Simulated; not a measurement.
CH₆OSi: several calculations on one system

## 1. Relaxation

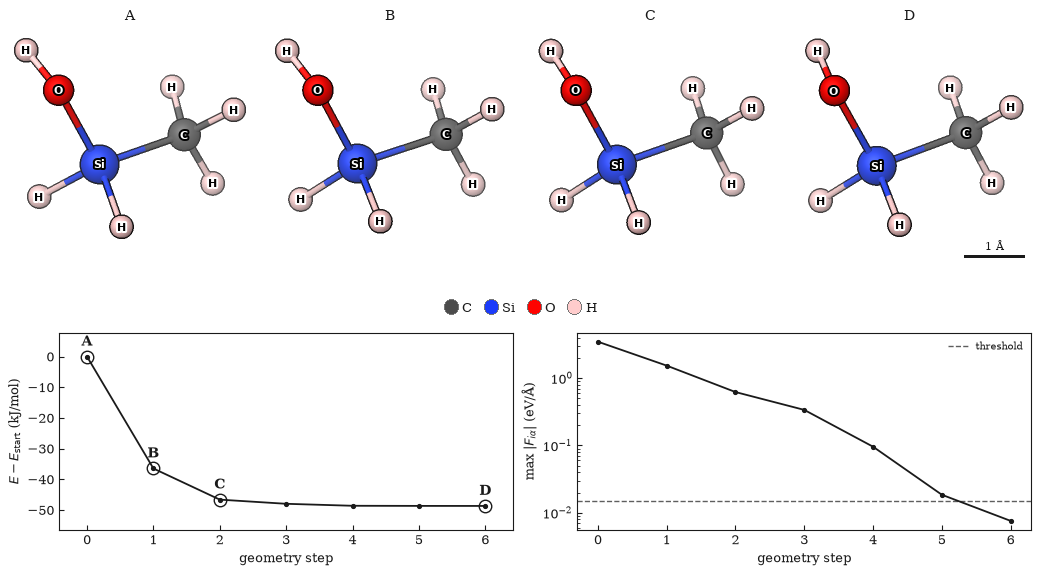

Frames of a relaxation of CH6OSi, marked on the history of the run. The picture is a ball-and-stick view, seen at a tilt.

The run was meant to prepare an end point of a later path (torsion) calculation, from a guessed geometry; whether the relaxed structure still is that end point isn't judged here.

Theory: RKS PBE0/STO-3G.

The input:
```yaml
crystal:
  periodic: [false, false, false]
  atoms:
    - { symbol: C, position_ang: [-0.7413, 0.586, -0.5874] }
    - { symbol: Si, position_ang: [0.4906, -0.5639, -0.0183] }
    - { symbol: O, position_ang: [1.2566, -0.0394, 1.3295] }
    - { symbol: H, position_ang: [-1.2326, 0.2631, -1.4898] }
    - { symbol: H, position_ang: [-0.3425, 1.5888, -0.8774] }
    - { symbol: H, position_ang: [-1.5432, 0.8253, 0.173] }
    - { symbol: H, position_ang: [1.5183, -0.7995, -1.081] }
    - { symbol: H, position_ang: [-0.1127, -1.8316, 0.3184] }
    - { symbol: H, position_ang: [0.7953, -0.0751, 2.216] }
basis:
  gaussian: { orbitals: STO-3G }
hamiltonian:
  xc: pbe0
relax:
  f_tol: 0.015
  max_steps: 40
```

Launched with:
```bash
dft run input.yaml --threads 1 --pin off --max-ram 2048MiB --backend cpu --events-out ev --progress --plain --runs-dir out
```

What happens along the run?

Answer. Over 6 geometry steps the energy falls by 48.6 kJ/mol. Largest force component: 3.5 eV/Å at the start, 0.0076 eV/Å at the end. The atom that moves furthest after the best rigid fit is H9 (0.21 Å). By element the largest moves are H 0.21 Å, O 0.15 Å, Si 0.06 Å, C 0.05 Å. Near-neighbour distances that change, for instance: C1–Si2 1.779 → 1.873 Å, Si2–O3 1.637 → 1.713 Å, Si2–H7 1.497 → 1.443 Å, C1–H6 1.131 → 1.094 Å. Bond angles that change, for instance: Si2–O3–H9 120.2° → 103.6°, H4–C1–H5 102.4° → 107.7°, O3–Si2–H8 106.6° → 111.5°. From step 0 to 1: H7 moves most (0.10 Å), energy −36.4 kJ/mol. From step 1 to 2: H9 moves most (0.08 Å), energy −10.1 kJ/mol. From step 2 to 6: H9 moves most (0.13 Å), energy −2.06 kJ/mol.

Limits of the set-up: STO-3G is a minimal basis, so the numbers are rough.

## 2. Relaxation

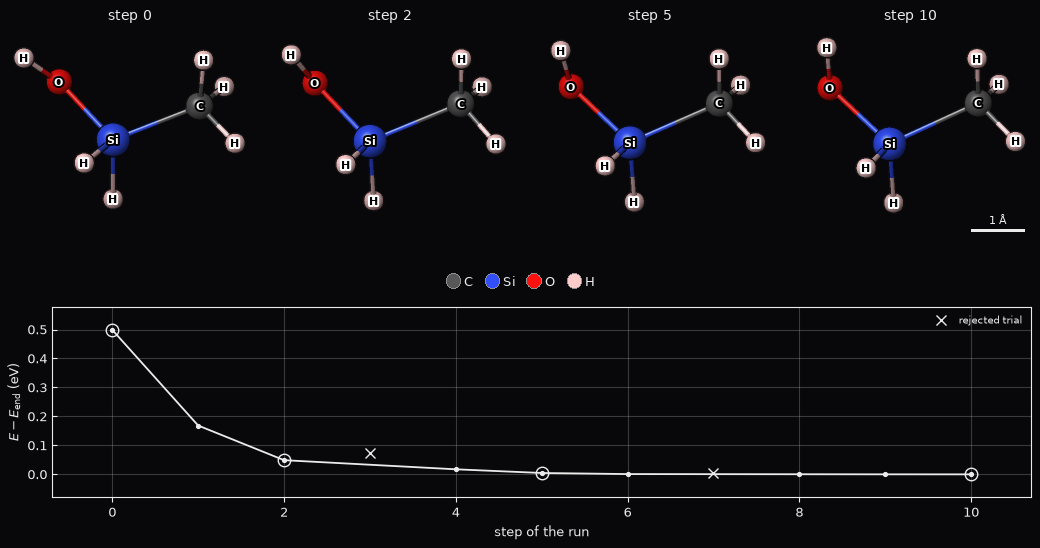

Frames of a relaxation of CH₆OSi, marked on the history of the run. The picture is a ball-and-stick view, seen face on.

The run was meant to prepare an end point of a later path (torsion) calculation, from a guessed geometry; whether the relaxed structure still is that end point isn't judged here.

Level of theory: RKS PBE0/STO-3G. Settings: no spin polarisation; force threshold 0.015 eV/Å; at most 40 steps.

**What happens along the run?**

An H atom moves most after the best rigid fit: 0.48 Å. Largest moves by element: H 0.48 Å, O 0.22 Å, Si 0.10 Å, C 0.06 Å. Some distances before and after: C–Si 1.779 → 1.873 Å, O–Si 1.637 → 1.714 Å, H–Si 1.497 → 1.451 Å, C–H 1.131 → 1.094 Å. Among the angles between lasting bonds that change: Si–O–H 120.2° → 103.7°, H–C–H 102.4° → 107.5°, H–C–H 103.8° → 107.7°. Among other motions, groups turn about O–Si by about 45°. After 8 accepted moves (10 points after the start) the energy has fallen by 0.499 eV. The largest force component goes from 3.5 to 0.002 eV/Å. The line search rejected the trial steps at points 3, 7 of the run, counted from 0. The forces were under the threshold at step 8 (counted from 0), but the run went on from there. Cost: 12 s on 1 thread of Intel(R) Xeon(R) 6975P-C (Granite Rapids), with other jobs on the host, peak memory 0.13 GiB. From step 0 to 2: an H atom moves most (0.16 Å), energy −0.450 eV. From step 2 to 5: an H atom moves most (0.20 Å), energy −0.044 eV. From step 5 to 10: an H atom moves most (0.13 Å), energy −0.005 eV.

| step | E − E(0), eV | largest force component, eV/Å | note |
| --- | --- | --- | --- |
| 0 | 0.0000 | 3.5186 |  |
| 1 | -0.3303 | 1.8573 |  |
| 2 | -0.4499 | 0.9215 |  |
| 3 | -0.4237 | 0.9679 | rejected |
| 4 | -0.4814 | 0.2897 |  |
| 5 | -0.4941 | 0.1038 |  |
| 6 | -0.4979 | 0.0265 |  |
| 7 | -0.4927 | 0.2794 | rejected |
| 8 | -0.4985 | 0.0095 |  |
| 9 | -0.4988 | 0.0742 |  |
| 10 | -0.4988 | 0.0020 |  |

Limits of the set-up: STO-3G is a minimal basis, so the numbers are rough.

## 3. Path

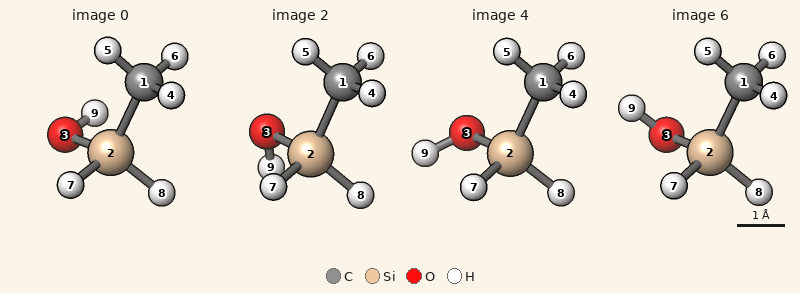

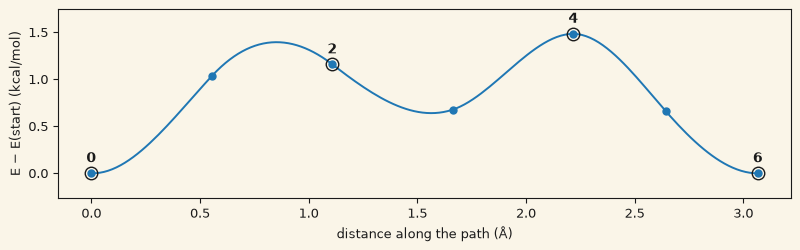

A search for the minimum-energy path of CH₆OSi by the nudged elastic band. Images are numbered from 0 (start) to 6 (end). A ball-and-stick model, seen from a free direction.

The calculation used RKS PBE0/STO-3G. Run with 5 movable images; climbing image; force threshold 0.03 eV/Å; iteration limit 60; starting path through a guess of the saddle point.

Describe the mechanism and the energy profile.

The two ends have the same energy, and the highest point, image 4, lies 1.48 kcal/mol above the start. The profile has 2 maxima (images 2, 4) with a dip at image 3 (+0.68 kcal/mol), so the process runs in steps. The path has more than one stage, and so few images may leave a stage unresolved. No bond forms or breaks between the ends. Among the angles between lasting bonds that change up to the highest image: O3–Si2–H7 105.3° → 111.5°, C1–Si2–O3 112.7° → 109.5°. The band converged in 13 iterations. The largest component of the band force went from 58 to 0.024 eV/Å. The climbing image converged on the top of the path. Its vibrational analysis gives one imaginary mode (261i cm⁻¹), as a transition state must have.

Limits of the set-up: STO-3G is a minimal basis, so the numbers are rough.

Cost: 70 s on 1 thread of Intel(R) Xeon(R) 6975P-C (Granite Rapids) (shared host), peak memory 0.18 GiB.
